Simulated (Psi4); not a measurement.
## AlBHF2: geometry relaxation (part 1 of 3)

The run: geometry relaxation of AlBHF2, multiplicity 2. Method and program: wB97X-D/def2-SVP, UKS (Psi4 1.11).

The run did not end well.

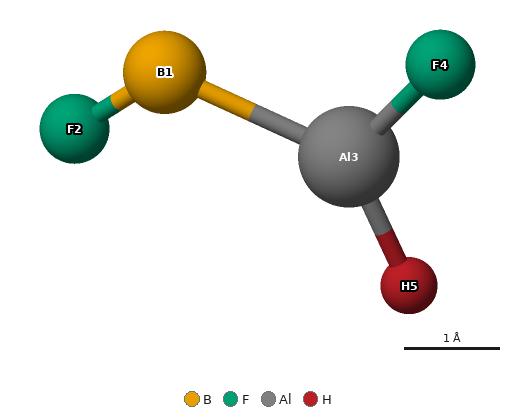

*The structure as given in the input (ball-and-stick view, seen at a tilt; atoms are numbered from 1 in the order of the input). Sticks mark near contacts.*

Bond lengths as drawn: Al–B 2.15 Å, Al–F 1.66 Å, Al–H 1.58 Å and B–F 1.33 Å.

### Input file (job.dat)
```
memory 1600 mb

molecule {
  0 2
  B      0.511800    -0.675600     0.519100
  F      1.170800    -1.824800     0.394500
  Al    -0.411500     0.301600    -1.162100
  F     -1.152700     1.713100    -0.697800
  H     -0.499600    -0.078200    -2.693300
  symmetry c1
}

set {
  basis        def2-SVP
  reference    uks
  geom_maxiter 50
}

e, wfn = optimize('wb97x-d', return_wfn=True)
print_variables()
```

Run as:
```bash
psi4 -i job.dat -o job.out -n 1
```

### The program's output
```
Psi4 1.11 release

gradient() will perform analytic gradient computation.

   => Loading Basis Set <=

    Name: DEF2-SVP
    Role: ORBITAL
    Keyword: BASIS

   => WB97X-D: Empirical Dispersion <=

    Chai and Head-Gordon Dispersion Correction

        s6 =       1.000000

         ---------------------------------------------------------
                                   SCF
                              UKS Reference
                        1 Threads,   1525 MiB Core
         ---------------------------------------------------------

  ==> Geometry <==

    Molecular point group: c1
    Full point group: C1

    Geometry (in Angstrom), charge = 0, multiplicity = 2:

       Center              X                  Y                   Z               Mass
    ------------   -----------------  -----------------  -----------------  -----------------
         B            0.584894930483    -0.656102903235     0.962202743923    11.009305360000
         F            1.243894930483    -1.805302903235     0.837602743923    18.998403162730
         AL          -0.338405069517     0.321097096765    -0.718997256077    26.981538530000
         F           -1.079605069517     1.732597096765    -0.254697256077    18.998403162730
         H           -0.426505069517    -0.058702903235    -2.250197256077     1.007825032230

  Running in c1 symmetry.

  Rotational constants: A =      0.83420  B =      0.08079  C =      0.07366 [cm^-1]
  Rotational constants: A =  25008.55496  B =   2422.14043  C =   2208.26542 [MHz]
  Nuclear repulsion =  116.723416155573673

  Charge       = 0
  Multiplicity = 2
  Electrons    = 37
  Nalpha       = 19
  Nbeta        = 18

  ==> Algorithm <==

  SCF Algorithm Type is DF.
  DIIS enabled.
  MOM disabled.
  Fractional occupation disabled.
  Guess Type is SAD.
  Energy threshold   = 1.00e-08
  Density threshold  = 1.00e-08
  Integral threshold = 1.00e-12

  ==> Primary Basis <==

  Basis Set: DEF2-SVP
    Blend: DEF2-SVP
    Number of shells: 29
    Number of basis functions: 65
    Number of Cartesian functions: 69
    Spherical Harmonics?: true
    Max angular momentum: 2

  ==> DFT Potential <==

   => LibXC <=

    Version 7.1.2

   => Composite Functional: WB97X-D <=

    wB97X-D Hyb-GGA Exchange-Correlation Functional

    Deriv               =              1
    GGA                 =           TRUE
    Meta                =          FALSE

    Exchange Hybrid     =           TRUE
    MP2 Hybrid          =          FALSE

   => Exchange-Correlation Functionals <=

    1.0000   wB97X-D range-separated functional

   => Exact (HF) Exchange <=

    0.7780            HF,LR [omega = 0.2000]
    0.2220               HF

   => LibXC Density Thresholds  <==

    XC_HYB_GGA_XC_WB97X_D:  1.00E-14

   => Molecular Quadrature <=

    Radial Scheme          =       TREUTLER
    Pruning Scheme         =           NONE
    Nuclear Scheme         =       TREUTLER

    Blocking Scheme        =         OCTREE
    BS radius alpha        =              1
    Pruning alpha          =              1
    Radial Points          =             75
    Spherical Points       =            302
    Total Points           =         109197
    Total Blocks           =            876
    Max Points             =            256
    Max Functions          =             63
    Weights Tolerance      =       1.00E-15

   => Loading Basis Set <=

    Name: (DEF2-SVP AUX)
    Role: JKFIT
    Keyword: DF_BASIS_SCF

  ==> Integral Setup <==

  DFHelper Memory: AOs need 0.035 GiB; user supplied 0.965 GiB.
  SCF_SUBTYPE=INCORE selected. In-core MEM_DF algorithm will be used.
  Using in-core AOs.

  ==> MemDFJK: Density-Fitted J/K Matrices <==

    J tasked:                   Yes
    K tasked:                   Yes
    wK tasked:                  Yes
    Omega:                2.000E-01
    Memory [MiB]:               988
    Algorithm:                 Core
    Schwarz Cutoff:           1E-12
    Mask sparsity (%):       6.0592
    Fitting Condition:        1E-10

   => Auxiliary Basis Set <=

  Basis Set: (DEF2-SVP AUX)
    Blend: DEF2-UNIVERSAL-JKFIT
    Number of shells: 119
    Number of basis functions: 375
    Number of Cartesian functions: 450
    Spherical Harmonics?: true
    Max angular momentum: 4

  Cached 100.0% of DFT collocation blocks in 0.152 [GiB].

  Minimum eigenvalue in the overlap matrix is 1.4808592423E-02.
  Reciprocal condition number of the overlap matrix is 3.9699615998E-03.
    Using symmetric orthogonalization.

  ==> Pre-Iterations <==

  SCF Guess: Superposition of Atomic Densities via on-the-fly atomic UHF (no occupation information).

   -------------------------
    Irrep   Nso     Nmo
   -------------------------
     A         65      65
   -------------------------
    Total      65      65
   -------------------------

  ==> Iterations <==

                           Total Energy        Delta E     RMS |[F,P]|

   @DF-UKS iter SAD:  -466.20517472486563   -4.66205e+02   0.00000e+00
   @DF-UKS iter   1:  -467.13839747916791   -9.33223e-01   7.90845e-03 ADIIS/DIIS
   @DF-UKS iter   2:  -467.10394356430515    3.44539e-02   1.01588e-02 ADIIS/DIIS
   @DF-UKS iter   3:  -467.24023290995342   -1.36289e-01   3.68206e-04 ADIIS/DIIS
   @DF-UKS iter   4:  -467.24082368128103   -5.90771e-04   1.19768e-04 ADIIS/DIIS
   @DF-UKS iter   5:  -467.24095737231397   -1.33691e-04   5.90266e-05 DIIS
   @DF-UKS iter   6:  -467.24100608398243   -4.87117e-05   3.29641e-05 DIIS
   @DF-UKS iter   7:  -467.24103984917178   -3.37652e-05   2.76771e-05 DIIS
   @DF-UKS iter   8:  -467.24106419160427   -2.43424e-05   2.54455e-05 DIIS
   @DF-UKS iter   9:  -467.24108207853413   -1.78869e-05   2.59763e-05 DIIS
   @DF-UKS iter  10:  -467.24105827986710    2.37987e-05   2.34747e-05 DIIS
   @DF-UKS iter  11:  -467.24100054578003    5.77341e-05   1.11788e-05 DIIS
   @DF-UKS iter  12:  -467.24099668130674    3.86447e-06   5.46126e-06 DIIS
   @DF-UKS iter  13:  -467.24099700664908   -3.25342e-07   1.72069e-06 DIIS
   @DF-UKS iter  14:  -467.24099707050789   -6.38588e-08   5.58487e-07 DIIS
   @DF-UKS iter  15:  -467.24099707562107   -5.11318e-09   1.98163e-07 DIIS
   @DF-UKS iter  16:  -467.24099707613766   -5.16593e-10   7.42721e-08 DIIS
   @DF-UKS iter  17:  -467.24099707618973   -5.20686e-11   2.83701e-08 DIIS
   @DF-UKS iter  18:  -467.24099707619854   -8.81073e-12   1.02934e-08 DIIS
   @DF-UKS iter  19:  -467.24099707619871   -1.70530e-13   3.43989e-09 DIIS
  Energy and wave function converged.

  ==> Post-Iterations <==

   Electrons on quadrature grid:
      Nalpha   =   19.0000051064 ; deviation = 5.106e-06
      Nbeta    =   18.0000061381 ; deviation = 6.138e-06
      Ntotal   =   37.0000112444 ; deviation = 1.124e-05

   @Spin Contamination Metric:   5.590022420E-03
   @S^2 Expected:                7.500000000E-01
   @S^2 Observed:                7.555900224E-01
   @S   Expected:                5.000000000E-01
   @S   Observed:                5.000000000E-01

    Orbital Energies [Eh]
    ---------------------

    Alpha Occupied:

       1A    -56.214898     2A    -24.868587     3A    -24.762762
       4A     -6.970986     5A     -4.285205     6A     -2.830932
       7A     -2.827044     8A     -2.823207     9A     -1.336163
      10A     -1.209008    11A     -0.678358    12A     -0.591252
      13A     -0.589417    14A     -0.548049    15A     -0.490725
      16A     -0.483443    17A     -0.472999    18A     -0.418008
      19A     -0.248028

    Alpha Virtual:

      20A     -0.056537    21A      0.046535    22A      0.090049
      23A      0.091627    24A      0.189136    25A      0.203830
      26A      0.259675    27A      0.358743    28A      0.361836
      29A      0.385025    30A      0.397152    31A      0.438827
      32A      0.454133    33A      0.502354    34A      0.505057
      35A      0.541474    36A      0.600557    37A      0.673662
      38A      0.782282    39A      0.919710    40A      1.095845
      41A      1.125008    42A      1.175695    43A      1.202701
      44A      1.346848    45A      1.346919    46A      1.363708
      47A      1.384597    48A      1.394518    49A      1.460675
      50A      1.612606    51A      1.619435    52A      1.705617
      53A      1.738292    54A      1.831792    55A      2.135596
      56A      3.115076    57A      3.117059    58A      3.195966
      59A      3.200353    60A      3.256457    61A      3.281822
      62A      3.357722    63A      3.378549    64A      3.575419
      65A      3.820078

    Beta Occupied:

       1A    -56.214523     2A    -24.866171     3A    -24.762232
       4A     -6.965201     5A     -4.284910     6A     -2.829176
       7A     -2.826995     8A     -2.823207     9A     -1.330440
      10A     -1.207776    11A     -0.669218    12A     -0.586885
      13A     -0.569479    14A     -0.544162    15A     -0.487279
      16A     -0.479043    17A     -0.464147    18A     -0.405282

    Beta Virtual:

      19A     -0.040350    20A     -0.019843    21A      0.085298
      22A      0.090578    23A      0.092705    24A      0.192488
      25A      0.205416    26A      0.261458    27A      0.370863
      28A      0.375052    29A      0.400347    30A      0.411660
      31A      0.440672    32A      0.457964    33A      0.514427
      34A      0.515339    35A      0.553442    36A      0.608643
      37A      0.682749    38A      0.788115    39A      0.921498
      40A      1.139455    41A      1.151292    42A      1.207948
      43A      1.212765    44A      1.348470    45A      1.359645
      46A      1.365726    47A      1.394228    48A      1.399744
      49A      1.467343    50A      1.618751    51A      1.621940
      52A      1.704847    53A      1.742529    54A      1.833332
      55A      2.135105    56A      3.121063    57A      3.123012
      58A      3.197416    59A      3.201839    60A      3.258102
      61A      3.282102    62A      3.368357    63A      3.380105
      64A      3.576372    65A      3.824726

    Final Occupation by Irrep:
              A
    DOCC [    18 ]
    SOCC [     1 ]
    NA   [    19 ]
    NB   [    18 ]

  @DF-UKS Final Energy:  -467.24099707619871

   => Energetics <=

    Nuclear Repulsion Energy =            116.7234161555736733
    One-Electron Energy =                -881.4852581850204842
    Two-Electron Energy =                 328.8525121463522396
    DFT Exchange-Correlation Energy =     -31.3306594407322017
    Empirical Dispersion Energy =          -0.0010077523719521
    VV10 Nonlocal Energy =                  0.0000000000000000
    Total Energy =                       -467.2409970761987097

  UHF NO Occupations:
  HONO-2 :   17  A 1.9998242
  HONO-1 :   18  A 1.9976308
  HONO-0 :   19  A 1.0000000
  LUNO+0 :   20  A 0.0023692
  LUNO+1 :   21  A 0.0001758
  LUNO+2 :   22  A 0.0001409
  LUNO+3 :   23  A 0.0000550

Computation Completed

Properties will be evaluated at   0.000000,   0.000000,   0.000000 [a0]

Properties computed using the SCF density matrix

 Multipole Moments:

 ------------------------------------------------------------------------------------
     Multipole            Electronic (a.u.)      Nuclear  (a.u.)        Total (a.u.)
 ------------------------------------------------------------------------------------

 L = 1.  Multiply by 2.5417464519 to convert [e a0] to [Debye]
 Dipole X            :          1.1211530           -0.7987637            0.3223892
 Dipole Y            :         -0.8668559            0.3414595           -0.5253964
 Dipole Z            :          2.9692123           -2.9101754            0.0590369
 Magnitude           :                                                    0.6192427

 ------------------------------------------------------------------------------------

	total time  =         11 seconds =       0.18 minutes

         ------------------------------------------------------------
                                   SCF GRAD
         ------------------------------------------------------------

  ==> Geometry <==

    Molecular point group: c1
    Full point group: C1

    Geometry (in Angstrom), charge = 0, multiplicity = 2:

       Center              X                  Y                   Z               Mass
    ------------   -----------------  -----------------  -----------------  -----------------
         B            0.584894930483    -0.656102903235     0.962202743923    11.009305360000
         F            1.243894930483    -1.805302903235     0.837602743923    18.998403162730
         AL          -0.338405069517     0.321097096765    -0.718997256077    26.981538530000
         F           -1.079605069517     1.732597096765    -0.254697256077    18.998403162730
         H           -0.426505069517    -0.058702903235    -2.250197256077     1.007825032230

  Nuclear repulsion =  116.723416155573673

  ==> Basis Set <==

  Basis Set: DEF2-SVP
    Blend: DEF2-SVP
    Number of shells: 29
    Number of basis functions: 65
    Number of Cartesian functions: 69
    Spherical Harmonics?: true
    Max angular momentum: 2

  ==> DFJKGrad: Density-Fitted SCF Gradients <==

    Gradient:                    1
    J tasked:                  Yes
    K tasked:                  Yes
    wK tasked:                 Yes
    Omega:               2.000E-01
    Integrals threads:           1
    Memory [MiB]:             1144
    Schwarz Cutoff:          1E-12
    Fitting Condition:       1E-10

   => Auxiliary Basis Set <=

  Basis Set: (DEF2-SVP AUX)
    Blend: DEF2-UNIVERSAL-JKFIT
    Number of shells: 119
    Number of basis functions: 375
    Number of Cartesian functions: 450
    Spherical Harmonics?: true
    Max angular momentum: 4

   => Molecular Quadrature <=

    Radial Scheme          =       TREUTLER
    Pruning Scheme         =           NONE
    Nuclear Scheme         =       TREUTLER

    Blocking Scheme        =         OCTREE
    BS radius alpha        =              1
    Pruning alpha          =              1
    Radial Points          =             75
    Spherical Points       =            302
    Total Points           =         109197
    Total Blocks           =            876
    Max Points             =            256
    Max Functions          =             63
    Weights Tolerance      =       1.00E-15

  -Total Gradient:
     Atom            X                  Y                   Z
    ------   -----------------  -----------------  -----------------
       1       -0.002969836256     0.023950068894     0.055725024019
       2        0.006121458944    -0.018327150790    -0.023727090897
       3       -0.003236547641    -0.004456200379    -0.029017991638
       4        0.004285813354    -0.006353629832     0.002471571285
       5       -0.004060013630     0.005072918123    -0.005066548795

	total time  =          1 seconds =       0.02 minutes

    			-----------------------------------------

    			 OPTKING 3.0: for geometry optimizations

    			        with contributions from

    			-----------------------------------------

	                            ===> Fragment 1 <==

	 Z (Atomic Numbers)          Masses                          Geom
	       5.000000            11.009305          1.10529123 -1.23985480  1.81829966
	       9.000000            18.998403          2.35062075 -3.41152806  1.58283979
	      13.000000            26.981539         -0.63949290  0.60678557 -1.35870790
	       9.000000            18.998403         -2.04015791  3.27413400 -0.48130806
	       1.000000             1.007825         -0.80597777 -0.11093241 -4.25225654

	 - Coordinate -           - BOHR/RAD -       - ANG/DEG -
	 R(1,2)           =         2.514449           1.330589
	 R(1,3)           =         4.067890           2.152635
	 R(3,4)           =         3.137904           1.660507
	 R(3,5)           =         2.985877           1.580058
	 B(1,3,4)         =         1.937949         111.036279
	 B(1,3,5)         =         2.307222         132.194105
	 B(2,1,3)         =         2.131008         122.097767
[... cut ...]
  Nalpha       = 19
  Nbeta        = 18

   => Molecular Quadrature <=

    Radial Scheme          =       TREUTLER
    Pruning Scheme         =           NONE
    Nuclear Scheme         =       TREUTLER

    Blocking Scheme        =         OCTREE
    BS radius alpha        =              1
    Pruning alpha          =              1
    Radial Points          =             75
    Spherical Points       =            302
    Total Points           =         109153
    Total Blocks           =            874
    Max Points             =            256
    Max Functions          =             63
    Weights Tolerance      =       1.00E-15

  ==> MemDFJK: Density-Fitted J/K Matrices <==

    J tasked:                   Yes
    K tasked:                   Yes
    wK tasked:                  Yes
    Omega:                2.000E-01
    Memory [MiB]:               988
    Algorithm:                 Core
    Schwarz Cutoff:           1E-12
    Mask sparsity (%):       6.6746
    Fitting Condition:        1E-10

   => Auxiliary Basis Set <=

  Basis Set: (DEF2-SVP AUX)
    Blend: DEF2-UNIVERSAL-JKFIT
    Number of shells: 119
    Number of basis functions: 375
    Number of Cartesian functions: 450
    Spherical Harmonics?: true
    Max angular momentum: 4

  Cached 100.0% of DFT collocation blocks in 0.152 [GiB].

  Minimum eigenvalue in the overlap matrix is 1.1410128548E-02.
  Reciprocal condition number of the overlap matrix is 3.0073393840E-03.
    Using symmetric orthogonalization.

  ==> Iterations <==

                           Total Energy        Delta E     RMS |[F,P]|
```

The Psi4 run behind this (5 atoms in its input) lasted 98 s of wall time on one thread of AMD EPYC 7R43 (Zen 3). The host was shared with other jobs.
